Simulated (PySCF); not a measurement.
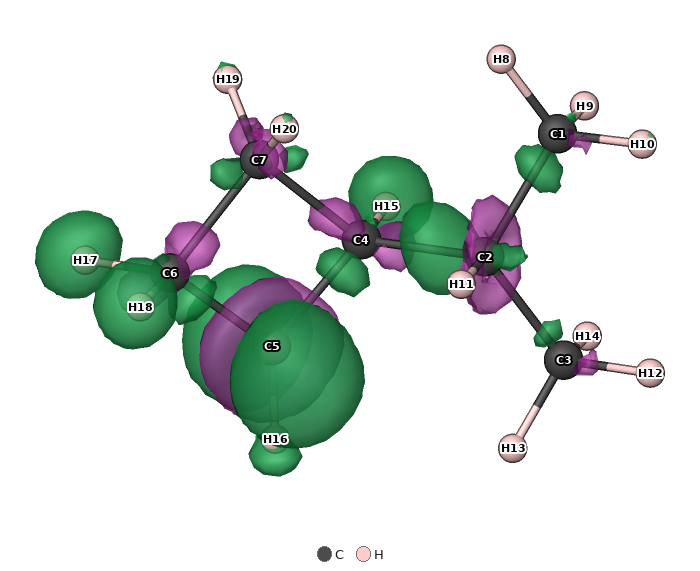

C₇H₁₃, doublet, SMILES `CC(C)C1[CH]CC1`. Fukui function f⁻ = ρ(N) − ρ(N−1) at fixed geometry, surfaces at ±0.04 e/Å³ (green positive, purple negative).

Method: M06-2X/6-31+G*; geometry: GFN2-xTB; program: PySCF. No frequency check shows the geometry to be a minimum. GFN2-xTB doesn't know the spin state, so this open-shell geometry is rough.

Question: On which atoms does the density change most on removal of an electron?

Answer: f⁻ (Hirshfeld-condensed) is largest on C5 (0.30); the vertical ionisation energy is 7.43 eV (to the singlet cation, which needn't be its lowest state). Condensed values hint at sites of electrophilic attack but needn't mark the atom that reacts. Orbital relaxation makes it negative in places (0.31 e in all).

Timing: the PySCF run behind this (20 atoms in its input) took 5.8 min of wall time on one thread of AMD EPYC (Zen 3). The host was shared with other jobs, which can slow a run.
